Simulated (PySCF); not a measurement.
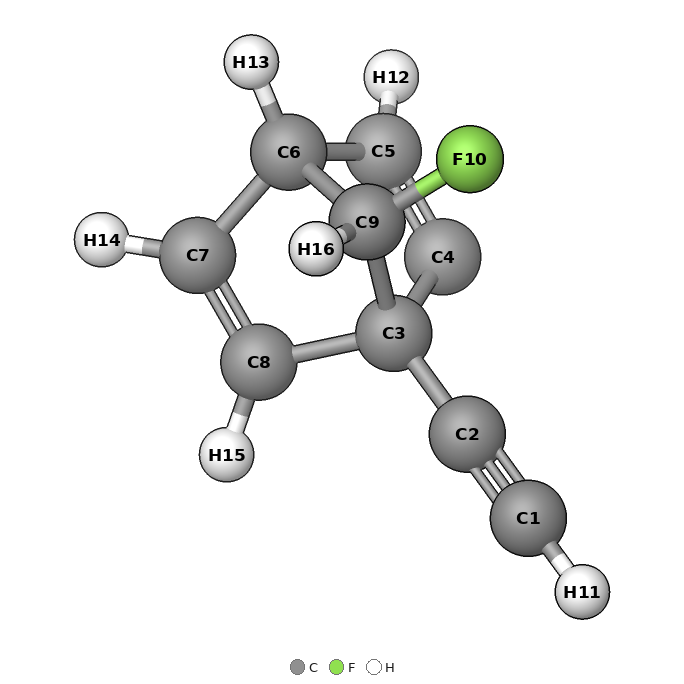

The species is neutral and a spin doublet. The geometry was computed by an optimisation with GFN2-xTB. No frequency run is at hand to confirm it as a minimum. Computed with UKS B3LYP, pcH-1 on C F H, non-relativistic (PySCF 2.14.0). Fermi-contact and spin-dipolar terms alone, no spin-orbit part.

Which nucleus has the largest dipolar (anisotropic) hyperfine coupling?

Answer. 13C at C4: principal values −77.4, −51.6, 129.0 MHz.

List the isotropic and dipolar parts for the nuclei with the largest dipolar parts, one of each equivalent set.

```csv
atom,isotope,a_iso (MHz),dipolar part (MHz)
C4,13C,490.6,"−77.4, −51.6, 129.0"
C5,13C,31.2,"−24.7, 2.3, 22.4"
C3,13C,36.3,"−8.4, −6.9, 15.3"
C6,13C,55.6,"−7.3, −6.2, 13.4"
H12,1H,39.0,"−6.4, −4.7, 11.1"
F10,19F,−2.7,"−6.0, −4.0, 10.0"
C9,13C,20.6,"−3.4, −2.2, 5.5"
H13,1H,8.2,"−4.3, −1.2, 5.5"
```

Run time: the PySCF run behind this (16 atoms in its input) took 2.3 min (wall time) on one thread of Arm Neoverse V1, with a peak memory of 1.2 GiB. The host was shared with other jobs, which can slow a run.
